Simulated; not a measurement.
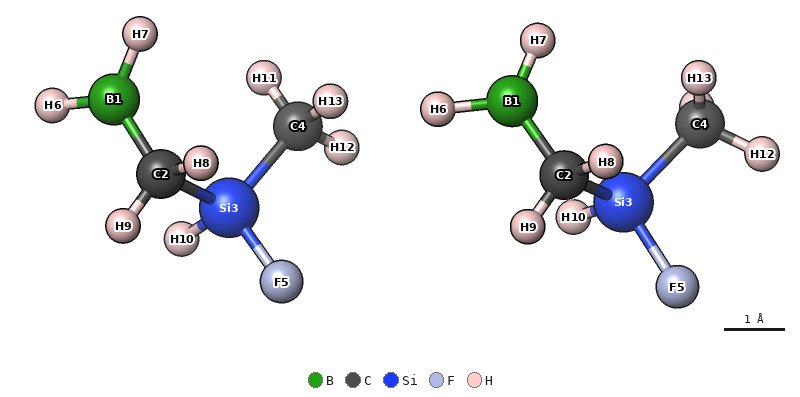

Two geometries of C2H8BFSi, drawn at one scale. One is the start of a relaxation, the other its converged end. The picture is a ball-and-stick view, seen at a tilt.

Theory: RKS B3LYP-D4/6-31G*. Set-up: no spin polarisation; force threshold 0.015 eV/Å; at most 40 steps.

Which geometry has the lower energy?

Answer. The left one is the relaxed one. The run was meant to prepare an end point of a later path (torsion) calculation, from a guessed geometry; whether the relaxed structure still is that end point isn't judged here. The largest move after the best rigid fit is that of H12, 0.95 Å. By element the largest moves are H 0.95 Å, F 0.35 Å, Si 0.17 Å, B 0.11 Å, C 0.06 Å. Some distances before and after: Si3–F5 1.716 → 1.622 Å, C4–H12 1.167 → 1.096 Å, C4–H13 1.037 → 1.096 Å, B1–H6 1.253 → 1.198 Å. Among the angles between lasting bonds that change: H11–C4–H13 117.2° → 107.6°, Si3–C4–H12 106.0° → 111.8°, Si3–C2–H8 108.5° → 104.7°. Among other motions, groups turn about Si3–C4 by about 55°, B1–C2 by about 30°. After 21 accepted moves (25 points after the start) the energy has fallen by 0.543 eV. Largest force component: 3.3 eV/Å at the start, 0.0071 eV/Å at the end. The line search rejected the trial steps at points 3, 13, 18, 23 of the run, counted from 0. The forces were under the threshold at step 7 (counted from 0), but the run went on from there.

The B3LYP-D4/6-31G* relaxation behind this (13 atoms in its input) took 82 s on 2 threads of Arm Neoverse V1, with a peak memory of 0.18 GiB. Command: `dft run input.yaml --threads 2 --pin off --max-ram 3072MiB --backend cpu --events-out ev --progress --plain --runs-dir out`. The host was shared, so the time is rough. The program was a development build.
